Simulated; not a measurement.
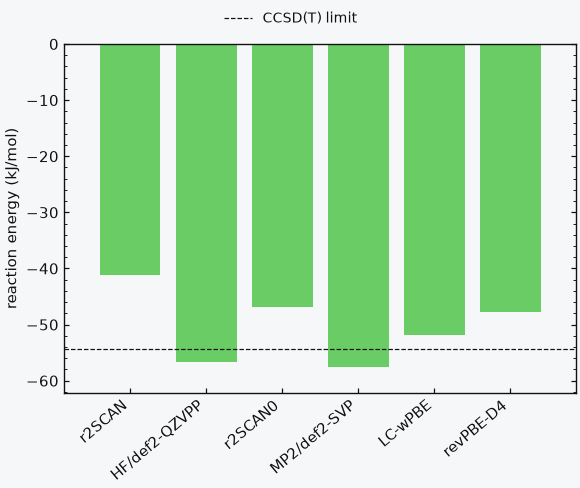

Electronic reaction energy of C₃H₈SSi (CS[SiH]1CC1) → C₃H₈SSi (C1CSC[SiH2]1) (SMILES in brackets) at several levels (functionals in def2-TZVPP unless a basis is named), isolated molecules at PBE0-D4 triple-zeta geometries, minima by their frequencies, no zero-point or thermal terms. The line is frozen-core CCSD(T) at the basis limit (MP2 extrapolated from triple and quadruple zeta, plus CCSD(T) less MP2 in a smaller set). No dispersion term is added to r2SCAN, r2SCAN0 and LC-wPBE. The distance of MP2/def2-SVP to the limit includes basis error.

What range do the values span, the line included?

From −57.5 kJ/mol (MP2/def2-SVP) to −41.2 kJ/mol (r2SCAN).

Give the values.

```tsv
level	kJ/mol	less CCSD(T) limit
r2SCAN	−41.2	13.1
HF/def2-QZVPP	−56.6	−2.3
r2SCAN0	−46.8	7.5
MP2/def2-SVP	−57.5	−3.2
LC-wPBE	−51.8	2.5
revPBE-D4	−47.8	6.6
CCSD(T) limit	−54.3	0.0
```

Known limits of this run: one conformer of each flexible molecule.
